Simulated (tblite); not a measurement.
**Run report: C3H6F3NSi2, geometry relaxation (part 1 of 4)**

The run: geometry relaxation of C3H6F3NSi2. Method and program: GFN2-xTB geometry optimisation, gas phase (tblite 0.8.0).

It belongs to a series of runs on one base structure; here: C replaced by Si.

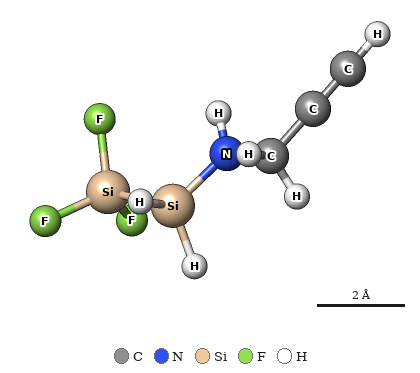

**Figure 1.** The input geometry (ball-and-stick view, seen at a tilt).

Input:
```
{"job": {"kind": "relax", "xc": "GFN2-xTB", "basis": "xTB"}, "charge": 0, "multiplicity": 1}
C      3.284800    -0.052300     2.004700
C      2.557300    -0.138800     1.021900
C      1.700600    -0.272800    -0.152400
N      0.314000    -0.162900     0.176200
Si    -0.867300    -0.298200    -1.083300
Si    -2.971700    -0.132200    -0.318400
F     -2.963800    -0.936900     1.171700
F     -3.965300    -0.960500    -1.361200
F     -3.435300     1.482700    -0.155100
H      3.886700     0.035800     2.866800
H      1.851300    -1.259600    -0.641300
H      2.025200     0.534200    -0.842900
H      0.034100    -0.394700     1.150900
H     -0.735300    -1.646400    -1.693500
H     -0.719600     0.704900    -2.166000
```

The first line tells a small driver script what to run in tblite; the rest is the geometry in Å.

Command:
```bash
OMP_NUM_THREADS=1 python <driver script> task.json out
```

The program's output:
```
step      E/eV     max force
  0    -820.83740    2.812
  1    -820.92515    7.817
  2    -821.26996    1.822
  3    -821.38315    1.101
  4    -821.46389    0.889
  5    -821.50471    0.888
  6    -821.55188    0.556
  7    -821.57126    0.531
  8    -821.59043    0.439
  9    -821.60249    0.454
 10    -821.61273    0.317
 11    -821.62116    0.248
 12    -821.62772    0.226
 13    -821.63160    0.164
 14    -821.63331    0.085
 15    -821.63412    0.068
 16    -821.63490    0.089
 17    -821.63572    0.109
 18    -821.63646    0.078
 19    -821.63702    0.056
 20    -821.63751    0.074
 21    -821.63813    0.117
 22    -821.63898    0.128
 23    -821.63993    0.089
 24    -821.64074    0.093
 25    -821.64137    0.068
 26    -821.64191    0.083
 27    -821.64244    0.066
 28    -821.64295    0.068
 29    -821.64342    0.064
 30    -821.64388    0.065
 31    -821.64439    0.060
 32    -821.64496    0.059
 33    -821.64556    0.058
 34    -821.64616    0.055
 35    -821.64671    0.053
 36    -821.64725    0.067
 37    -821.64793    0.083
 38    -821.64890    0.101
 39    -821.64995    0.120
 40    -821.65065    0.080
 41    -821.65100    0.049
 42    -821.65123    0.041
 43    -821.65154    0.063
 44    -821.65209    0.094
 45    -821.65283    0.094
 46    -821.65364    0.102
 47    -821.65453    0.102
 48    -821.65570    0.113
 49    -821.65734    0.152
 50    -821.65917    0.193
 51    -821.66061    0.204
 52    -821.66159    0.114
 53    -821.66177    0.144
 54    -821.66305    0.079
 55    -821.66371    0.089
 56    -821.66430    0.092
 57    -821.66467    0.080
 58    -821.66504    0.058
 59    -821.66547    0.050
 60    -821.66580    0.044
 61    -821.66600    0.038
 62    -821.66621    0.033
 63    -821.66646    0.045
 64    -821.66670    0.041
 65    -821.66691    0.041
 66    -821.66708    0.029
 67    -821.66722    0.034
 68    -821.66735    0.029
 69    -821.66747    0.031
 70    -821.66757    0.038
 71    -821.66768    0.034
 72    -821.66779    0.033
 73    -821.66790    0.034
 74    -821.66804    0.039
 75    -821.66820    0.036
 76    -821.66837    0.036
 77    -821.66853    0.028
 78    -821.66871    0.039
 79    -821.66896    0.055
 80    -821.66934    0.085
 81    -821.66986    0.094
 82    -821.67041    0.065
 83    -821.67087    0.055
 84    -821.67129    0.064
 85    -821.67183    0.111
 86    -821.67259    0.144
 87    -821.67329    0.118
 88    -821.67373    0.105
 89    -821.67389    0.084
 90    -821.67411    0.039
 91    -821.67426    0.026
 92    -821.67469    0.039
 93    -821.67520    0.051
 94    -821.67590    0.053
 95    -821.67627    0.066
 96    -821.67650    0.055
 97    -821.67663    0.037
 98    -821.67679    0.033
 99    -821.67715    0.030
100    -821.67746    0.032
101    -821.67772    0.052
102    -821.67757    0.114
103    -821.67793    0.061
104    -821.67800    0.017
105    -821.67810    0.039
106    -821.67819    0.054
107    -821.67841    0.052
108    -821.67761    0.295
109    -821.67931    0.057
110    -821.68027    0.068
111    -821.67388    0.704
112    -821.68098    0.109
113    -821.68157    0.120
114    -821.67936    0.584
115    -821.68345    0.149
116    -821.68463    0.169
117    -821.68345    0.533
118    -821.68783    0.161
119    -821.68935    0.163
120    -821.69119    0.366
121    -821.69473    0.119
122    -821.69624    0.070
123    -821.69707    0.228
124    -821.69945    0.095
125    -821.70024    0.055
126    -821.70133    0.159
127    -821.70216    0.073
128    -821.70246    0.065
129    -821.70266    0.065
130    -821.70277    0.027
131    -821.70295    0.034
132    -821.70322    0.039
133    -821.70339    0.035
134    -821.70358    0.027
135    -821.70373    0.028
136    -821.70394    0.035
137    -821.70427    0.050
138    -821.70481    0.075
139    -821.70551    0.074
140    -821.70614    0.079
141    -821.70668    0.076
142    -821.70711    0.064
143    -821.70744    0.034
144    -821.70771    0.034
145    -821.70797    0.041
146    -821.70828    0.052
147    -821.70866    0.058
148    -821.70905    0.046
149    -821.70938    0.045
150    -821.70965    0.057
151    -821.70986    0.060
152    -821.71004    0.042
153    -821.71019    0.039
154    -821.71036    0.044
155    -821.71046    0.039
156    -821.71061    0.040
157    -821.71070    0.028
158    -821.71076    0.018
159    -821.71081    0.016
160    -821.71086    0.016
161    -821.71091    0.018
162    -821.71097    0.021
163    -821.71102    0.018
164    -821.71106    0.013
165    -821.71109    0.010
166    -821.71112    0.011
167    -821.71114    0.009
```

Trajectory as extended XYZ (Å, eV, eV/Å), 53 of the 168 frames kept, from step=0 to step=167:
```
15
Properties=species:S:1:pos:R:3:forces:R:3 step=0 energy=-820.83740
C     3.2848   -0.0523    2.0047   -1.7480  -0.1990  -2.1940
C     2.5573   -0.1388    1.0219    1.6630  -0.0600   2.1560
C     1.7006   -0.2728   -0.1524    0.9340  -0.1710   0.2470
N     0.3140   -0.1629    0.1762   -1.7850   0.2800   0.3660
Si   -0.8673   -0.2982   -1.0833    0.5040  -0.1600   0.0140
Si   -2.9717   -0.1322   -0.3184   -0.4530   0.0770   0.7610
F    -2.9638   -0.9369    1.1717   -0.6980   1.1520  -1.8020
F    -3.9653   -0.9605   -1.3612    0.7230   1.1440   1.5510
F    -3.4353    1.4827   -0.1551    0.0450  -2.3440  -0.0450
H     3.8867    0.0358    2.8668   -0.1340  -0.0020  -0.2360
H     1.8513   -1.2596   -0.6413    0.4190   0.3690   0.1200
H     2.0252    0.5342   -0.8429   -0.4260  -0.3710   0.0490
H     0.0341   -0.3947    1.1509    0.6190   0.2800  -1.0470
H    -0.7353   -1.6464   -1.6935    0.0580   0.1560  -0.1420
H    -0.7196    0.7049   -2.1660    0.2810  -0.1490   0.2030
15
Properties=species:S:1:pos:R:3:forces:R:3 step=3 energy=-821.38315
C     3.2728   -0.0528    1.9983   -0.5890  -0.0800  -0.6650
C     2.5655   -0.1511    1.0298    0.3430  -0.0670   0.5780
C     1.7165   -0.2756   -0.1336   -0.4260   0.0500  -0.1030
N     0.2825   -0.1443    0.1704    0.3920   0.1890   0.0370
Si   -0.8649   -0.3061   -1.0882   -0.0770  -0.0870  -0.1160
Si   -2.9636   -0.1308   -0.2981    1.0270  -0.0880  -0.3860
F    -3.0034   -0.8877    1.1006   -0.6570   0.1450   0.1280
F    -3.9400   -0.9092   -1.2902   -0.2120   0.3050   0.4650
F    -3.4414    1.3813   -0.1538   -0.4630  -0.3590   0.1680
H     3.8747    0.0349    2.8473    0.1180   0.0230   0.1220
H     1.8721   -1.2436   -0.6338    0.2470   0.0690   0.1180
H     2.0050    0.5172   -0.8397   -0.1910  -0.1150   0.0140
H     0.0543   -0.3875    1.1279    0.1170   0.0860  -0.2140
H    -0.7312   -1.6402   -1.7025    0.0830  -0.0200  -0.2150
H    -0.7033    0.6978   -2.1561    0.2880  -0.0530   0.0700
15
Properties=species:S:1:pos:R:3:forces:R:3 step=6 energy=-821.55188
C     3.2544   -0.0552    1.9948    0.1810   0.0240   0.3370
C     2.5563   -0.1664    1.0324   -0.2440   0.0730  -0.2120
C     1.7015   -0.2740   -0.1322    0.2700   0.0080  -0.0260
N     0.2922   -0.1140    0.1579    0.1090  -0.0190   0.1820
Si   -0.8272   -0.3218   -1.1093    0.2540  -0.1040  -0.2310
Si   -2.8802   -0.1387   -0.3102   -0.4530  -0.0100   0.3230
F    -3.0944   -0.8532    1.0930   -0.2090   0.0090   0.2230
F    -3.9607   -0.8601   -1.2190   -0.1590  -0.0330  -0.0730
F    -3.4988    1.3100   -0.1332   -0.1610   0.1090   0.0900
H     3.8737    0.0352    2.8394   -0.0480  -0.0240  -0.0690
H     1.9062   -1.2349   -0.6188   -0.0060  -0.1530  -0.0130
H     1.9785    0.5046   -0.8422    0.0850   0.1540  -0.1490
H     0.0720   -0.3774    1.1072   -0.0560   0.0280   0.0060
H    -0.7183   -1.6432   -1.7344    0.1370  -0.1730  -0.2430
H    -0.6596    0.6913   -2.1473    0.3000   0.1130  -0.1450
15
Properties=species:S:1:pos:R:3:forces:R:3 step=10 energy=-821.61273
C     3.2454   -0.0566    2.0054   -0.0740  -0.0050  -0.0920
C     2.5503   -0.1537    1.0357    0.1650   0.0920   0.0240
C     1.7237   -0.2706   -0.1431   -0.1250   0.0180  -0.0130
N     0.3073   -0.1095    0.1542   -0.1040  -0.1400  -0.1860
Si   -0.8047   -0.3387   -1.1334   -0.3020   0.0330   0.0910
Si   -2.8956   -0.1453   -0.2805    0.0540  -0.0270  -0.0450
F    -3.1670   -0.8377    1.1303   -0.0640   0.0470   0.0450
F    -3.9919   -0.8453   -1.1999    0.0230  -0.0180  -0.0030
F    -3.5463    1.2976   -0.1078    0.0230  -0.0130   0.0590
H     3.8723    0.0322    2.8386    0.0130  -0.0060   0.1060
H     1.9204   -1.2486   -0.6126    0.0270   0.0940   0.0200
H     1.9854    0.5156   -0.8622    0.1030  -0.1030   0.0250
H     0.0719   -0.3707    1.1035    0.0620   0.0260  -0.1120
H    -0.6874   -1.6674   -1.7875    0.0650   0.1430  -0.0280
H    -0.5881    0.7010   -2.1626    0.1330  -0.1390   0.1080
15
Properties=species:S:1:pos:R:3:forces:R:3 step=13 energy=-821.63160
C     3.2420   -0.0563    2.0101    0.0130   0.0200   0.0070
C     2.5593   -0.1368    1.0303   -0.0680   0.0120  -0.0380
C     1.7234   -0.2669   -0.1471    0.0180  -0.0050   0.0050
N     0.3024   -0.1261    0.1338   -0.0170  -0.0310   0.0110
Si   -0.8310   -0.3427   -1.1351    0.1530  -0.0330  -0.0480
Si   -2.9089   -0.1502   -0.2674   -0.0210  -0.0070   0.0030
F    -3.1999   -0.8250    1.1480   -0.0230   0.0180   0.0220
F    -3.9992   -0.8437   -1.1954   -0.0160  -0.0540  -0.0320
F    -3.5580    1.2916   -0.0911    0.0310   0.0400   0.0380
H     3.8698    0.0297    2.8476   -0.0600  -0.0070  -0.0120
H     1.9282   -1.2444   -0.6089    0.0540   0.0170   0.0000
H     2.0021    0.5091   -0.8687   -0.0020  -0.0310  -0.0170
H     0.0778   -0.3653    1.0898    0.0150   0.0130  -0.0560
H    -0.6682   -1.6588   -1.8118   -0.0600   0.1430   0.0190
H    -0.5443    0.6882   -2.1561   -0.0180  -0.0940   0.0980
15
Properties=species:S:1:pos:R:3:forces:R:3 step=16 energy=-821.63490
C     3.2405   -0.0544    2.0086   -0.0220   0.0140  -0.0230
C     2.5565   -0.1327    1.0293   -0.0150   0.0080   0.0250
C     1.7243   -0.2669   -0.1482    0.0220  -0.0090  -0.0260
N     0.3035   -0.1310    0.1303    0.0510   0.0060   0.0140
Si   -0.8276   -0.3454   -1.1356   -0.0540   0.0140   0.0690
Si   -2.9112   -0.1518   -0.2665    0.0040  -0.0040  -0.0090
F    -3.2071   -0.8208    1.1520   -0.0110   0.0210  -0.0150
F    -4.0006   -0.8481   -1.1967    0.0230  -0.0130   0.0100
F    -3.5559    1.2932   -0.0850    0.0430  -0.0110   0.0130
H     3.8637    0.0287    2.8486   -0.0360   0.0010   0.0100
H     1.9351   -1.2428   -0.6084    0.0460  -0.0250  -0.0060
H     2.0044    0.5056   -0.8718   -0.0110   0.0090  -0.0310
H     0.0793   -0.3640    1.0853   -0.0050  -0.0120   0.0390
H    -0.6708   -1.6471   -1.8157   -0.0390  -0.0360  -0.0540
H    -0.5384    0.6797   -2.1479    0.0040   0.0340  -0.0170
15
Properties=species:S:1:pos:R:3:forces:R:3 step=19 energy=-821.63702
C     3.2371   -0.0503    2.0063   -0.0190   0.0090   0.0110
C     2.5504   -0.1279    1.0295    0.0520   0.0040  -0.0190
C     1.7295   -0.2683   -0.1530   -0.0250  -0.0030  -0.0090
N     0.3099   -0.1349    0.1307   -0.0420  -0.0210  -0.0090
Si   -0.8286   -0.3464   -1.1286   -0.0220   0.0080  -0.0280
Si   -2.9137   -0.1537   -0.2658    0.0330  -0.0020   0.0060
F    -3.2157   -0.8143    1.1543   -0.0110  -0.0070   0.0060
F    -3.9992   -0.8544   -1.1969    0.0150   0.0070   0.0130
F    -3.5478    1.2942   -0.0775    0.0190   0.0040  -0.0130
H     3.8524    0.0282    2.8511   -0.0090   0.0150   0.0450
H     1.9483   -1.2454   -0.6089    0.0130  -0.0020   0.0010
H     2.0046    0.5041   -0.8796   -0.0080  -0.0080  -0.0060
H     0.0811   -0.3645    1.0863    0.0510  -0.0120   0.0120
H    -0.6799   -1.6415   -1.8271   -0.0350  -0.0240  -0.0140
H    -0.5328    0.6774   -2.1427   -0.0120   0.0340   0.0030
15
Properties=species:S:1:pos:R:3:forces:R:3 step=22 energy=-821.63898
C     3.2315   -0.0447    2.0078   -0.0010   0.0040   0.0470
C     2.5535   -0.1238    1.0250    0.0030   0.0060  -0.0360
C     1.7302   -0.2702   -0.1578    0.0370   0.0030   0.0260
N     0.3099   -0.1425    0.1301    0.0320  -0.0510  -0.0090
Si   -0.8326   -0.3461   -1.1275    0.0950  -0.0410  -0.0760
Si   -2.9103   -0.1555   -0.2640   -0.0290   0.0050   0.0490
F    -3.2228   -0.8104    1.1555   -0.0050  -0.0250   0.0340
F    -3.9934   -0.8586   -1.1946   -0.0070   0.0120  -0.0040
F    -3.5348    1.2956   -0.0747   -0.0050   0.0280  -0.0240
H     3.8391    0.0310    2.8605   -0.0360   0.0180  -0.0140
H     1.9615   -1.2476   -0.6094   -0.0440   0.0170   0.0030
H     2.0020    0.5009   -0.8873   -0.0190  -0.0110   0.0020
H     0.0920   -0.3680    1.0901    0.0200  -0.0130  -0.0330
H    -0.6968   -1.6405   -1.8382   -0.0230   0.0290   0.0180
H    -0.5336    0.6827   -2.1373   -0.0180   0.0180   0.0160
15
Properties=species:S:1:pos:R:3:forces:R:3 step=26 energy=-821.64191
C     3.2172   -0.0353    2.0145   -0.0300  -0.0020  -0.0110
C     2.5613   -0.1141    1.0165   -0.0040   0.0030   0.0240
C     1.7393   -0.2731   -0.1642    0.0070  -0.0120  -0.0300
N     0.3184   -0.1653    0.1245    0.0160  -0.0130  -0.0170
Si   -0.8274   -0.3512   -1.1331   -0.0490   0.0260   0.0620
Si   -2.9061   -0.1581   -0.2521    0.0380   0.0010   0.0030
F    -3.2396   -0.8079    1.1663    0.0120  -0.0020   0.0000
F    -3.9865   -0.8605   -1.1891    0.0120   0.0400   0.0230
F    -3.5176    1.3014   -0.0738   -0.0040  -0.0180  -0.0230
H     3.8117    0.0399    2.8750   -0.0020   0.0300   0.0160
H     1.9756   -1.2500   -0.6101    0.0040  -0.0260  -0.0220
H     1.9958    0.4951   -0.9007    0.0190   0.0150  -0.0050
H     0.1114   -0.3771    1.0890   -0.0340  -0.0330  -0.0230
H    -0.7249   -1.6369   -1.8579    0.0240  -0.0040  -0.0080
H    -0.5330    0.6955   -2.1266   -0.0100  -0.0060   0.0130
15
Properties=species:S:1:pos:R:3:forces:R:3 step=29 energy=-821.64342
C     3.2063   -0.0304    2.0192   -0.0030   0.0080   0.0080
C     2.5627   -0.1091    1.0133   -0.0070  -0.0250  -0.0140
C     1.7470   -0.2768   -0.1707   -0.0270  -0.0170  -0.0110
N     0.3267   -0.1809    0.1190   -0.0460   0.0350   0.0160
Si   -0.8286   -0.3516   -1.1289    0.0040  -0.0090  -0.0410
Si   -2.9001   -0.1587   -0.2434   -0.0100   0.0060   0.0130
F    -3.2443   -0.8079    1.1722    0.0160   0.0020   0.0180
F    -3.9808   -0.8545   -1.1832   -0.0090   0.0120  -0.0020
F    -3.5086    1.3028   -0.0785   -0.0080   0.0110   0.0010
H     3.7951    0.0505    2.8834   -0.0090   0.0290   0.0110
H     1.9820   -1.2545   -0.6146    0.0570  -0.0150  -0.0260
H     1.9954    0.4937   -0.9080    0.0300  -0.0050   0.0000
H     0.1156   -0.3884    1.0828   -0.0010  -0.0410   0.0140
H    -0.7361   -1.6325   -1.8670    0.0250   0.0160   0.0050
H    -0.5367    0.7006   -2.1174   -0.0120  -0.0040   0.0090
15
Properties=species:S:1:pos:R:3:forces:R:3 step=32 energy=-821.64496
C     3.1937   -0.0243    2.0237   -0.0040   0.0140  -0.0140
C     2.5632   -0.1092    1.0094   -0.0090  -0.0330   0.0000
C     1.7507   -0.2834   -0.1786    0.0120   0.0000   0.0410
N     0.3292   -0.1903    0.1157    0.0300   0.0050   0.0000
Si   -0.8301   -0.3528   -1.1294    0.0230  -0.0120  -0.0090
Si   -2.8948   -0.1581   -0.2330   -0.0390   0.0090  -0.0030
F    -3.2455   -0.8077    1.1809    0.0170   0.0170   0.0140
F    -3.9768   -0.8454   -1.1769   -0.0230  -0.0160  -0.0100
F    -3.5015    1.3055   -0.0835   -0.0030   0.0200   0.0300
H     3.7767    0.0668    2.8926   -0.0420   0.0180  -0.0370
H     1.9968   -1.2608   -0.6234   -0.0030   0.0490   0.0110
H     1.9997    0.4908   -0.9142   -0.0070  -0.0480   0.0300
H     0.1192   -0.4079    1.0784    0.0260  -0.0370  -0.0170
H    -0.7420   -1.6272   -1.8755    0.0220  -0.0090  -0.0110
H    -0.5428    0.7063   -2.1081   -0.0010   0.0230  -0.0250
```

Run time: the GFN2-xTB geometry optimisation behind this (15 atoms in its input) took 2.3 s (wall time) on one thread of Arm Neoverse N1, with a peak memory of 0.18 GiB. The host was shared, so the time is rough.
